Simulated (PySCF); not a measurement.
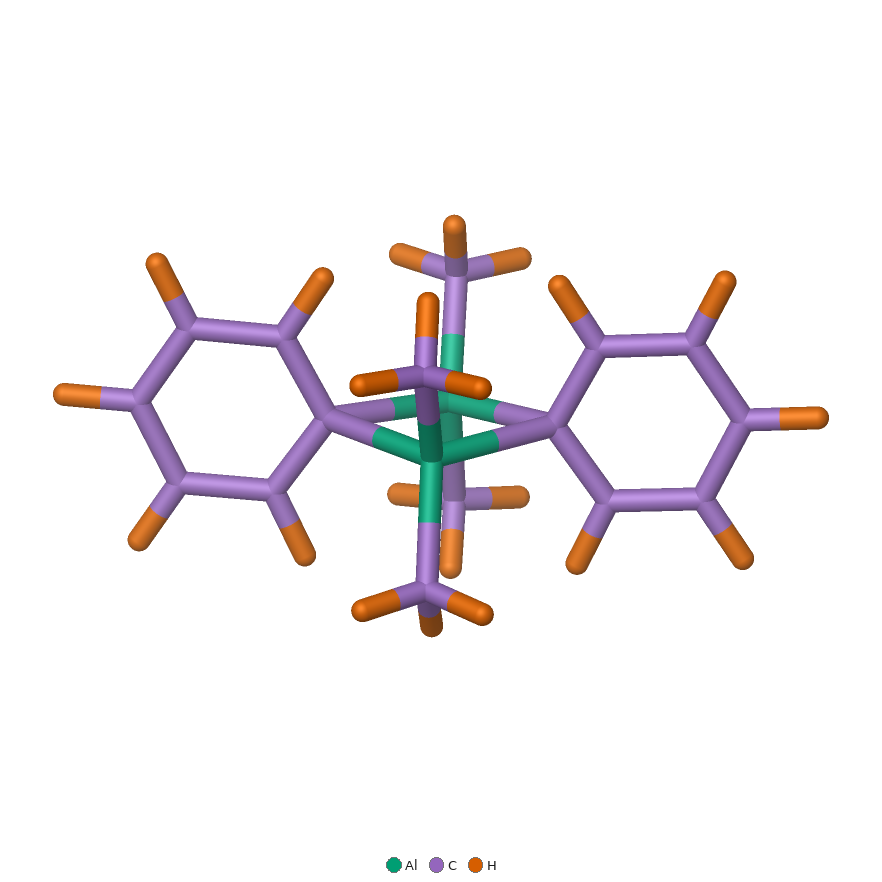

The computed structure is the end point of a PBE0-D3(BJ)/def2-SVP optimisation. No frequency run is at hand to confirm it as a minimum. Level of theory: PBE0/pcSseg-1 (pcSseg-2 on Al), gas phase (PySCF 2.14.0).

Predict the main results.

The species is C16H22Al2.
- dipole moment: 0.36 D
- HOMO energy (Kohn–Sham orbital): −7.17 eV
- LUMO energy (Kohn–Sham orbital): −1.33 eV
- HOMO–LUMO gap: 5.83 eV

The PBE0/pcSseg-1 Al:pcSseg-2 NMR shielding run behind this (40 atoms in its input) needed 3 min of wall time on 2 threads of Intel Xeon 6975P-C, with a peak memory of 4.8 GiB. The host was shared, so the time is rough.
